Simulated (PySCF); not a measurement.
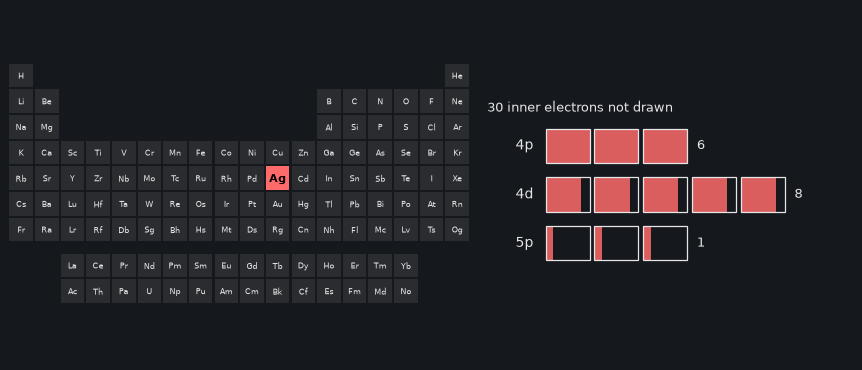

**Figure 1.** Left, the place of silver in the periodic table; right, the outer shells of the nominal configuration: a box for each of the 2l + 1 orbitals, shaded by the share of the shell that is filled, with the electron count at the right.

## Atomic calculation for Ag²⁺

- system: Ag²⁺, configuration 1s2 2s2 2p6 3s2 3p6 3d10 4s2 4p6 4d8 5p1, multiplicity 4.
- method: unrestricted LDA, ANO-RCC-VTZP, spin-free X2C-1e, Gaussian nucleus (PySCF)

### Input file
```python
from pyscf import gto, scf, dft, mp, cc
import basis_set_exchange as bse
mol = gto.M(atom="Ag 0 0 0", charge=2, spin=3, symmetry="D2h",
            basis=gto.basis.parse(bse.get_basis("ANO-RCC-VTZP", elements=["Ag"], fmt="nwchem")),
            nucmod="G")
mf = dft.UKS(mol, xc="LDA,VWN").sfx2c1e()
mf.irrep_nelec = {'Ag': (8, 6), 'B1g': (2, 2), 'B2g': (2, 2), 'B3g': (2, 2), 'B1u': (3, 3), 'B2u': (4, 3), 'B3u': (3, 3)}
mf.kernel()
```

The script is an equivalent of what the driver set up; the driver started from orbitals of its own, so the log can be shorter than this script's would be, and it computed the properties (radii, ⟨L²⟩, response) afterwards. It held the occupations shell by shell, which the script's counts by irreducible representation don't always enforce.

Hardware: 1 CPU thread, shared host.

### Log (extracts)
```
damping factor = 0
level_shift factor = 0
DIIS = <class 'pyscf.scf.diis.CDIIS'>
diis_start_cycle = 1
diis_space = 10
diis_damp = 0
SCF conv_tol = 1e-09
SCF conv_tol_grad = None
number electrons alpha = 24  beta = 21
XC functionals = LDA,VWN
    P. A. M. Dirac.,  Math. Proc. Cambridge Philos. Soc. 26, 376 (1930)
    F. Bloch.,  Z. Phys. 57, 545 (1929)
    S. H. Vosko, L. Wilk, and M. Nusair.,  Can. J. Phys. 58, 1200 (1980)
cycle= 1 E= -5308.05010338313  delta_E= -0.0231  |g|= 0.0677  |ddm|= 0.145
cycle= 2 E= -5308.05018904439  delta_E= -8.57e-05  |g|= 0.0407  |ddm|= 0.0208
cycle= 3 E= -5308.05037040739  delta_E= -0.000181  |g|= 0.0116  |ddm|= 0.0134
cycle= 4 E= -5308.0503934402  delta_E= -2.3e-05  |g|= 0.000287  |ddm|= 0.00372
cycle= 5 E= -5308.05039346115  delta_E= -2.1e-08  |g|= 1.77e-05  |ddm|= 0.000142
cycle= 6 E= -5308.05039346123  delta_E= -7.82e-11  |g|= 4.26e-07  |ddm|= 8.78e-06
converged SCF energy = -5308.05039346123  <S^2> = 3.7501618  2S+1 = 4.0000809
```

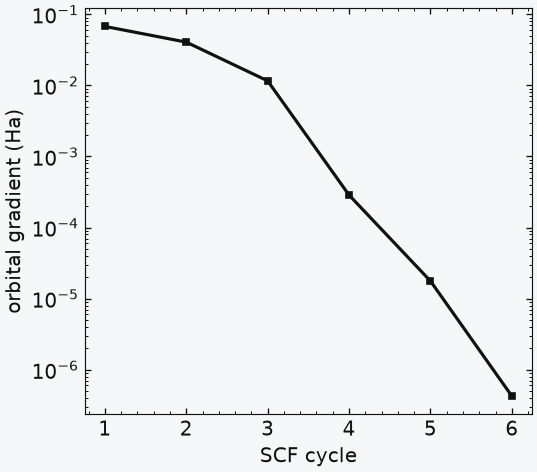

**Figure 2.** Convergence: orbital gradient against the SCF cycle. The residual falls at every step. It goes from 0.068 to 4.3×10⁻⁷ in 6 steps.

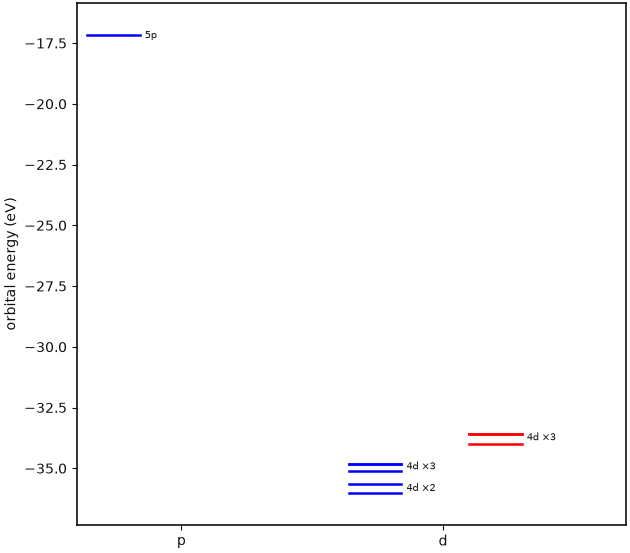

**Figure 3.** Orbital energies of the mean field, from the top down to −36.0 eV, by angular momentum, α spin at the left of each column and β at the right; ×n counts the orbitals under one label. Empty levels that the record names by l alone aren't drawn. The highest filled orbital is 5p α at −17.2 eV, the lowest empty one d β at −33.7 eV.

### Summary

| quantity | value |
| --- | --- |
| outcome | converged |
| total energy | −5308.0504 hartree |
| ⟨S²⟩ | 3.750 |
| ⟨L²⟩ | 14.01 |
| SCF iterations | 6 |
| CPU time | 0.74 s (integrals apart) |

### Notes

The driver held the occupations shell by shell, and empty s levels lie below the filled 5p. This is not the ground configuration of the species. ⟨L²⟩ departs from that of the intended term, so the determinant mixes terms.
